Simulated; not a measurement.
Abstraction of H: C2H2F2Si + GaH(NH2) → C2HF2Si + GaH2(NH2)

Species: C2H2F2Si `C#C[SiH](F)F`, singlet; GaH(NH2), doublet; C2HF2Si `C#C[Si](F)F`, doublet; GaH2(NH2), singlet. A radical takes H: the energy is the difference in strength between the Si–H bond broken and the Ga–H bond made.

Shapes, held fixed at every level: PBE0-D4/def2-TZVP. Flexible molecules stand in one conformer, not always the lowest. Programs: an electronic-structure code. The zero-point and thermal change to 298 K, harmonic and unscaled (PBE0-D4/def2-TZVP), is -2.2 kJ/mol.

| level | kind | ΔH(298 K) (kJ/mol) | less CCSD(T)/def2-TZVPP | core time (sum over the molecules) |
| --- | --- | --- | --- | --- |
| HF/def2-SVP | Hartree–Fock | +71.0 | +6.7 | – |
| HF/def2-TZVPP | Hartree–Fock | +70.2 | +5.9 | – |
| SPW92/def2-TZVPP | LDA | +50.9 | -13.4 | 11 s |
| PBE-D4/def2-TZVPP | GGA | +52.3 | -12.0 | 21 s |
| PBE0-D4/def2-TZVPP | global hybrid | +58.0 | -6.3 | 24 s |
| r2SCAN0-D4/def2-TZVPP | global hybrid | +59.4 | -4.9 | 50 s |
| CCSD(T)/def2-TZVPP | coupled cluster or CI | +64.3 | 0.0 | 11 min |

The highest level, CCSD(T)/def2-TZVPP, gives ΔH(298 K) = +64.3 kJ/mol; the levels span +50.9 to +71.0. The column of differences is taken from that level and isn't an error. No measured value is set beside it here. Open shells run unrestricted unless RO is named. Relativity is left out for Ga unless named. Correlated rows may include outer-core shells of Ga, which these sets cover unevenly. Core time is wall time times threads, on shared x86 and Arm servers, and rough.

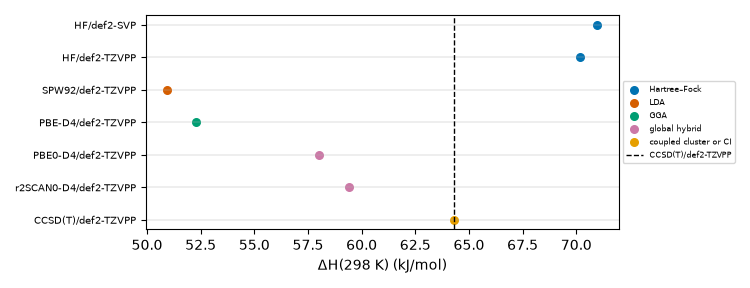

The values of the table, level by level.

Cost: 28 timed runs behind this (inputs of 5 to 7 atoms) took 0.25 s to 2.4 min of wall time each (median 2.7 s), on 2 to 4 threads of various AMD EPYC and Arm Neoverse processors (where recorded), plus one NVIDIA H100 GPU for one of the runs. Of these: PBE-D4/def2-TZVPP single point (4 runs), 0.4 to 2.5 s each on 2 to 4 threads; PBE0-D4/def2-TZVP vibrational analysis (4 runs), 11 to 67 s each on 2 to 4 threads. Each time covers all that its run computed. Some hosts and some GPUs were shared with other jobs. The program was a development build.
